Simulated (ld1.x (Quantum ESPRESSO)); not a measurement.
# Pseudopotential generation for Rb: TM, PBEsol

Task: generate the file, and judge it by its errors in other configurations, its logarithmic derivatives, its ghosts and its cutoff.

Method: ld1.x (Quantum ESPRESSO) 7.5, PBEsol, scalar-relativistic.

**1. The atom and the settings**

Typed settings, in words:

| Quantity | Value |
| --- | --- |
| element | rubidium (Rb, Z = 37) |
| type | norm-conserving Troullier–Martins (Kleinman–Bylander form) |
| frozen core | [Kr] |
| valence charge | 1 |
| reference configuration | 5s1 5p0 |
| partial waves | 5s (bound): rc 3.35 bohr; 5p (bound, empty): rc 3.90 bohr; 4d channel at 0.45 Ry: rc 3.05 bohr |
| local potential | all-electron potential smoothed inside 2.50 bohr (lloc = -1) |
| core correction | a·sin(br)/r model core, default radius (core density twice the valence density) |

An earlier all-electron run gives the scale for the radii.

All-electron outer shells of the reference configuration (PBEsol, scalar-relativistic, ld1.x):

| shell | level (eV) | outermost node (bohr) | outermost maximum (bohr) |
| --- | --- | --- | --- |
| 4s | -31.91 | 0.62 | 1.25 |
| 4p | -15.98 | 0.64 | 1.42 |
| 5s | -2.22 | 1.79 | 4.43 |
| 5p | -0.74 | 2.20 | 6.14 |

**2. Generation**

Rb.in

```
 &input
   title='Rb', zed=37., rel=1, dft='PBESOL', iswitch=3,
   config='[Kr] 4d-2 5s1 5p0',
   nld=3, rlderiv=4.25, eminld=-2.0, emaxld=5.0, deld=0.02
 /
 &inputp
   pseudotype=2, tm=.true., lloc=-1, rcloc=2.50,
   nlcc=.true.,
   file_pseudopw='Rb.UPF', file_wfcaegen='ae.wfc', file_wfcncgen='nc.wfc', file_beta='beta', file_chi='chi'
 /
3
5S  1  0   1.00   0.00  3.35  3.35  0.0
5P  2  1   0.00   0.00  3.90  3.90  0.0
4D  3  2  -2.00   0.45  3.05  3.05  0.0
 &test
   configts(1)='5s1 5p0'
 /
```

Started as:

```
$ ld1.x < Rb.in > Rb.out
```

What the program wrote to Rb.out (without the banner and most projector matrices):

```text
     Program LD1 v.7.5
     --------------------------- All-electron run ----------------------------

     Rb
     scalar relativistic calculation

     atomic number is 37.00
     dft =PBESOL   lsd =0 sic =0 latt =0  beta=0.20 tr2=1.0E-14
     Exchange-correlation= PBESOL
                           (   1   4  10   8   0   0   0)
     mesh =1219 r(mesh) = 100.89517 a.u. xmin = -7.00 dx = 0.01250
     1 Ry =  13.60569312 eV, c = 137.03599908

     n l     nl                  e(Ry)          e(Ha)          e(eV)
     1 0     1S 1( 2.00)     -1104.1761      -552.0880    -15023.0808
     2 0     2S 1( 2.00)      -147.5052       -73.7526     -2006.9111
     2 1     2P 1( 6.00)      -130.7933       -65.3966     -1779.5330
     3 0     3S 1( 2.00)       -21.8699       -10.9349      -297.5545
     3 1     3P 1( 6.00)       -16.5117        -8.2559      -224.6534
     4 0     4S 1( 2.00)        -2.3450        -1.1725       -31.9055
     4 1     4P 1( 6.00)        -1.1744        -0.5872       -15.9783
     3 2     3D 1(10.00)        -7.6431        -3.8216      -103.9899
     5 0     5S 1( 1.00)        -0.1633        -0.0817        -2.2222
     5 1     5P 1( 0.00)        -0.0542        -0.0271        -0.7372

     final scf error:  4.3E-15 reached in  36 iterations

     Etot =   -5958.688803 Ry,   -2979.344401 Ha,  -81072.091263 eV

     Ekin =    6102.143160 Ry,    3051.071580 Ha,   83023.887221 eV
     Encl =  -14364.473601 Ry,   -7182.236801 Ha, -195438.619689 eV
     Eh   =    2501.207354 Ry,    1250.603677 Ha,   34030.659694 eV
     Exc  =    -197.565715 Ry,     -98.782857 Ha,   -2688.018490 eV

     normalization and overlap integrals

     s(1S/1S) =  1.000000  <r> =   0.0403  <r2> =    0.0022  r(max) =   0.0264
     s(2S/2S) =  1.000000  <r> =   0.1779  <r2> =    0.0373  r(max) =   0.1498
     s(2P/2P) =  1.000000  <r> =   0.1552  <r2> =    0.0294  r(max) =   0.1196
     s(3S/3S) =  1.000000  <r> =   0.5110  <r2> =    0.2999  r(max) =   0.4500
     s(3P/3P) =  1.000000  <r> =   0.5191  <r2> =    0.3150  r(max) =   0.4444
     s(4S/4S) =  1.000000  <r> =   1.4551  <r2> =    2.4163  r(max) =   1.2543
     s(4P/4P) =  1.000000  <r> =   1.7257  <r2> =    3.4616  r(max) =   1.4213
     s(3D/3D) =  1.000000  <r> =   0.5255  <r2> =    0.3385  r(max) =   0.3922
     s(5S/5S) =  1.000000  <r> =   5.2495  <r2> =   31.6614  r(max) =   4.4330
     s(5P/5P) =  1.000000  <r> =   7.5310  <r2> =   65.6566  r(max) =   6.1354

     ------------------------ End of All-electron run ------------------------

     --------------------- Generating NC pseudopotential ---------------------

      Generating local potential from pseudized AE potential:
      Matching radius rcloc =   2.5000

      Local pseudo, rcloc= 2.494 Estimated cut-off energy=     4.02 Ry

      Computing core charge for nlcc:

       r > 3.33 : true rho core
       r < 3.33 : rho core = a sin(br)/r    a=   0.27  b=   0.83

      Integrated core pseudo-charge :   1.32

      Wfc   5S  rcut= 3.367  Using Troullier-Martins method

      Wfc   5P  rcut= 3.912  Using Troullier-Martins method

      Wfc   4D  rcut= 3.047  Using Troullier-Martins method

     ------------------- End of pseudopotential generation -------------------

     [... the all-electron block is printed once more ...]


     Computing logarithmic derivative in   4.24334
     Computing logarithmic derivative in   4.24334
     Computing the partial wave expansion
     R is outside the sphere for l=    0 j= 0.00
     R is outside the sphere for l=    1 j= 0.00
     R is outside the sphere for l=    2 j= 0.00

     ---------------------- Testing the pseudopotential ----------------------

     Rb
     scalar relativistic calculation

     atomic number is 37.00   valence charge is  1.00
     dft =PBESOL   lsd =0 sic =0 latt =0  beta=0.20 tr2=1.0E-14
     mesh =1219 r(mesh) = 100.89517 xmin = -7.00 dx = 0.01250

     n l     nl             e AE (Ry)        e PS (Ry)    De AE-PS (Ry)
     1 0     5S   1( 1.00)       -0.16333       -0.16333       -0.00000
     2 1     5P   1( 0.00)       -0.05418       -0.05418       -0.00000

     eps = 4.3E-15  iter =  3

     Etot =   -5958.688803 Ry,   -2979.344401 Ha,  -81072.091263 eV
     Etotps =    -0.776472 Ry,      -0.388236 Ha,     -10.564440 eV

     Ekin =       0.091589 Ry,       0.045794 Ha,       1.246127 eV
     Encl =      -0.475792 Ry,      -0.237896 Ha,      -6.473485 eV
     Ehrt =       0.171814 Ry,       0.085907 Ha,       2.337648 eV
     Ecxc =      -0.686240 Ry,      -0.343120 Ha,      -9.336767 eV
     (Ecc =      -0.476746 Ry,      -0.238373 Ha,      -6.486457 eV)
     Epseu=       0.122157 Ry,       0.061079 Ha,       1.662037 eV

     ---------------------- End of pseudopotential test ----------------------
```

It took 0.91 s on 1 thread of Neoverse-V1, shared host. This counts the later configuration tests of the new file too.

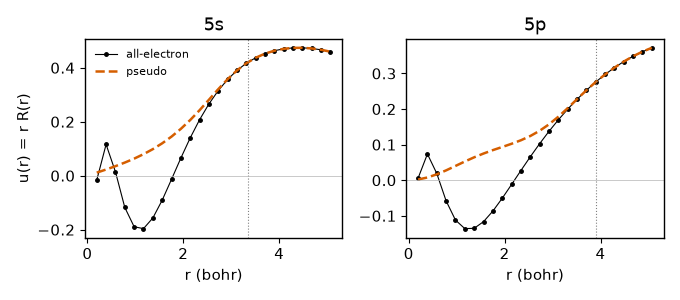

All-electron and pseudo partial waves (5s, 5p), with the matching radii dotted. The curves join 26 sampled radii, too few to resolve the innermost nodes.

**3. Transferability test**

Rb.test.in

```
 &input
   title='Rb', zed=37., rel=1, dft='PBESOL', iswitch=2,
   config='[Kr] 4d-2 5s1 5p0'
 /
 &test
   file_pseudo='Rb.UPF', nconf=3,
   configts(1)='5s1 5p0',
   configts(2)='5s0.5 5p0',
   configts(3)='5s0 5p1'
 /
```

Started as:

```
$ ld1.x < Rb.test.in > Rb.test.out
```

Rb.test.out, the pseudopotential blocks (excerpt; [...] marks lines left out):

```text
     ---------------------- Testing the pseudopotential ----------------------

     Rb
     scalar relativistic calculation

     atomic number is 37.00   valence charge is  1.00
     dft =PBESOL   lsd =0 sic =0 latt =0  beta=0.20 tr2=1.0E-14
     mesh =1219 r(mesh) = 100.89517 xmin = -7.00 dx = 0.01250

     n l     nl             e AE (Ry)        e PS (Ry)    De AE-PS (Ry)
     1 0     5S   1( 1.00)       -0.16333       -0.16333       -0.00000
     2 1     5P   1( 0.00)       -0.05418       -0.05418       -0.00000

     eps = 1.2E-15  iter =  3

     Etot =   -5958.688803 Ry,   -2979.344401 Ha,  -81072.091264 eV
     Etotps =    -0.776472 Ry,      -0.388236 Ha,     -10.564440 eV

     Ekin =       0.091589 Ry,       0.045794 Ha,       1.246125 eV
     Encl =      -0.475792 Ry,      -0.237896 Ha,      -6.473483 eV
     Ehrt =       0.171814 Ry,       0.085907 Ha,       2.337647 eV
     Ecxc =      -0.686240 Ry,      -0.343120 Ha,      -9.336766 eV
     (Ecc =      -0.476746 Ry,      -0.238373 Ha,      -6.486457 eV)
     Epseu=       0.122157 Ry,       0.061079 Ha,       1.662036 eV

     ---------------------- End of pseudopotential test ----------------------

     ---------------------- Testing the pseudopotential ----------------------

     Rb
     [...]
     n l     nl             e AE (Ry)        e PS (Ry)    De AE-PS (Ry)
     1 0     5S   1( 0.50)       -0.29712       -0.29769        0.00058
     2 1     5P   1( 0.00)       -0.16081       -0.16317        0.00236

     eps = 7.1E-15  iter =  4

     Etot =   -5958.574056 Ry,   -2979.287028 Ha,  -81070.530057 eV
     Etotps =    -0.661605 Ry,      -0.330803 Ha,      -9.001595 eV
     dEtot_ae =       0.114747 Ry
     dEtot_ps =       0.114867 Ry,   Delta E=      -0.000120 Ry

     [...]
     ---------------------- End of pseudopotential test ----------------------

     ---------------------- Testing the pseudopotential ----------------------

     Rb
     [...]
     n l     nl             e AE (Ry)        e PS (Ry)    De AE-PS (Ry)
     1 0     5S   1( 0.00)       -0.20920       -0.20616       -0.00304
     2 1     5P   1( 1.00)       -0.09748       -0.09613       -0.00134

     eps = 7.3E-16  iter = 14

     Etot =   -5958.579114 Ry,   -2979.289557 Ha,  -81070.598870 eV
     Etotps =    -0.666992 Ry,      -0.333496 Ha,      -9.074888 eV
     dEtot_ae =       0.109689 Ry
     dEtot_ps =       0.109480 Ry,   Delta E=       0.000209 Ry

     [...]
     ---------------------- End of pseudopotential test ----------------------
```

Energies count from the reference configuration 5s1 5p0; the error is all-electron less pseudo.

```csv
valence configuration,charge,ΔE all-electron (eV),error AE − PS (meV)
5s0.5 5p0,+0.5,1.561,-1.6
5s0 5p1,0,1.492,+2.8
```

**4. Scattering by logarithmic derivatives**

Taken from the files of the generation run. The phase is arctan(r·u′/u) with u = r·R, unwrapped, with energies in Ry. A pole is an energy at which the radial function vanishes at the test radius. The pseudo phase is shifted by a multiple of π to meet the all-electron one at the reference energy. Levels narrower than the energy grid can be missing from the poles. The last column is the largest difference on the grid between −1 and +1 Ry.

| channel | radius (bohr) | reference (Ry) | poles AE | poles PS | window around the reference with phases within 0.05 rad (Ry) | largest difference near zero (rad) |
| --- | --- | --- | --- | --- | --- | --- |
| s | 4.24 | -0.16 | 0.69, 3.99 | -1.17, 0.66, 2.95 | -1.1 to 1.3 | 0.014 |
| p | 4.24 | -0.05 | -1.16, 1.28, 4.71 | 0.11, 1.53, 4.48 | -1.0 to 0.0 | 3.050 |
| d | 4.24 | 0.45 | 0.41, 2.51 | 0.41, 2.55 | below 3.6 | 0.002 |

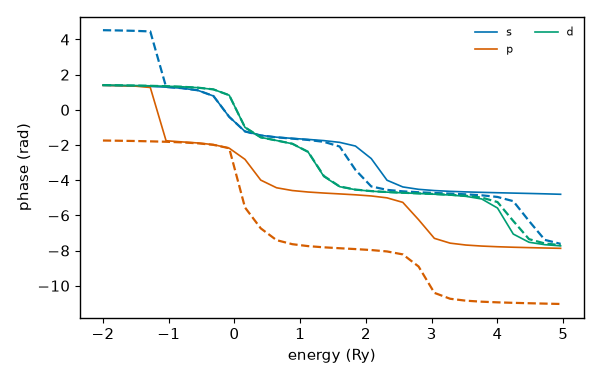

All-electron (solid) and pseudo (dashed) phases against energy.

**5. Cutoff and ghost test in a Bessel basis**

This step uses the generator's waves and projectors in a separate script. Basis: spherical Bessel functions vanishing at 20 bohr, q² up to the cutoff; potential fixed at the reference.

All-electron valence levels (Ry): 5s -0.1633, 5p -0.0542. The lowest levels of each channel (Ry) by cutoff; the last column sums, over occupied levels, occupation times the distance from the level at 400 Ry. A positive value at high cutoff is not a bound level.

| cutoff (Ry) | s #1 | s #2 | p #1 | d #1 | f #1 | Σ f·Δε (mRy) |
| --- | --- | --- | --- | --- | --- | --- |
| 6 | -0.8744 | -0.1628 | -0.0536 | 0.0106 | 0.0832 | 0.5 |
| 8 | -1.0949 | -0.1632 | -0.0537 | 0.0077 | 0.0832 | 0.1 |
| 10 | -1.1404 | -0.1632 | -0.0537 | 0.0063 | 0.0832 | 0.1 |
| 400 | -1.1641 | -0.1633 | -0.0537 | 0.0049 | 0.0832 | 0.0 |

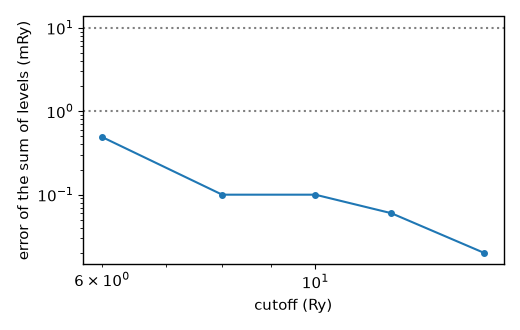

Occupation-weighted error of the valence levels against the cutoff; the dotted lines mark 10 and 1 mRy.

The sum stays within 10 mRy from 6 Ry or less and within 1 mRy from 6 Ry or less. The sum leaves out empty levels, which can need more. Ghost test: ghost state, bound below the all-electron valence or empty levels of the same l: s at -15.8 eV.

**6. Outcome**

| quantity | value |
| --- | --- |
| cutoffs for 10 and 1 mRy, occupied levels | 6 Ry or less and 6 Ry or less |
| bound ghosts | s at -15.84 eV |
| largest test error (AE − PS) | +2.8 meV, for 5s0 5p1 |
| largest phase difference near zero energy, channels read | 3.050 rad |

A bound ghost (s) makes it unfit for use: electrons can fall into a state that the atom doesn't have. By total energies transferability is very good: the largest error is 2.8 meV on 1.5 eV, for 5s0 5p1. Atomic tests can pass in spite of a ghost, since they solve only for the levels asked. The potential is soft on the atom at that tolerance: the looser tolerance needs 6 Ry or less. Near zero energy the largest phase difference among the channels read is 3.05 rad, in the p channel. A step near π is an extra or missing state, not a misfit of shape. The pseudo curves have poles with no partner nearby in the atom's: s at -1.17 Ry, p at 0.11 Ry. At positive energy that is a spurious or a displaced resonance.
